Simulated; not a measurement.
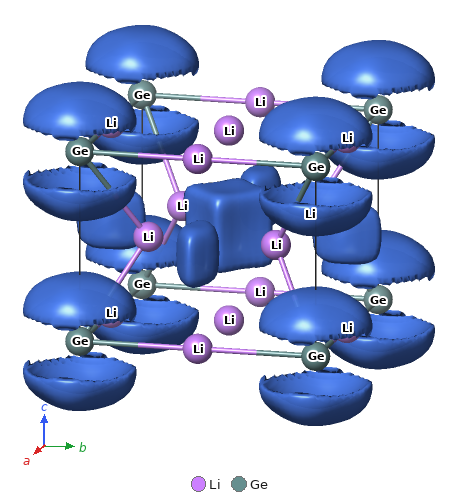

Li₇Ge. Isosurface of the ELF at 0.65 (blue), seen slightly off an axis. Only the valence region is drawn (cores and ρ < 0.01 e/Å³ removed). Sticks mark near contacts.

Space group P4/mmm; a structure generated by program, which may or may not match a known phase; computed without spin polarisation.

Theory: DFT PBE, scalar-relativistic, plane waves, PAW.

Where are the electrons localised?

Answer. At this value the surface marks out five pockets between the atoms, centred on no nucleus (multi-centre or interstitial), counted in one cell of 8 atoms. Any copies at cell faces, edges or corners count once.

Values along some short contacts:
Li–Ge (2.77 Å): the ELF reaches about 0.60 near the midpoint. Li–Ge (2.86 Å): the ELF peaks at about 0.70 in the valence shell of Ge, 1.4 Å from its nucleus, and is about 0.70 at the midpoint.

Cost: the PBE cell relaxation behind this (8 atoms in its input) took 2.3 min on one thread of Arm Neoverse V1, with a peak memory of 0.52 GiB. The host was shared, so the time is rough. The program was a development build.
